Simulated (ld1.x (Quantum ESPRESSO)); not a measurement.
Input of ld1.x (Quantum ESPRESSO) 7.5:

```
 &input
   title='Ra', zed=88., rel=1, dft='PZ', iswitch=3,
   config='[Rn] 6d0 7s2 7p0',
   nld=3, rlderiv=4.70, eminld=-2.0, emaxld=5.0, deld=0.02
 /
 &inputp
   pseudotype=2, tm=.true., lloc=2,
   nlcc=.true., new_core_ps=.true., rcore=3.25,
   file_pseudopw='Ra.UPF', file_wfcaegen='ae.wfc', file_wfcncgen='nc.wfc', file_beta='beta', file_chi='chi'
 /
3
7S  1  0   2.00   0.00  3.50  3.50  0.0
7P  2  1   0.00   0.00  4.34  4.34  0.0
6D  3  2   0.00   0.00  4.20  4.20  0.0
 &test
   configts(1)='6d0 7s2 7p0'
 /
```

Launched with:
```bash
ld1.x < Ra.in > Ra.out
```

Functional and relativity: LDA (PZ), scalar-relativistic.

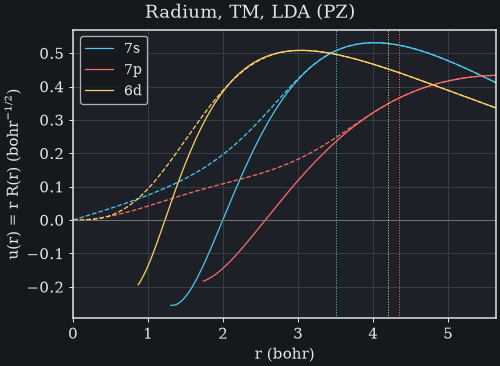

Partial waves u(r) = r R(r), all-electron (solid) and pseudo (dashed). Dotted lines mark the matching radii. The all-electron curves start outside the innermost oscillations, which aren't drawn.

Pseudo-waves: 7s has no node; 7p has no node; 6d has no node.

- Cutoffs needed: 6 Ry or less and 8 Ry (the cutoffs, on a coarse ladder, from which the occupation-weighted sum of valence levels, in a spherical-Bessel basis at the reference potential, stays within 10 and 1 mRy of its value at 400 Ry)
- Ghost test: ghost state below the valence levels: s at -5.4 eV (spherical-Bessel basis up to 400 Ry, 20 bohr box)
- Configuration tests: 2 of 9 tests not solved

Cost: the calculation behind this took 1.9 s of wall time on one thread (processor not recorded).
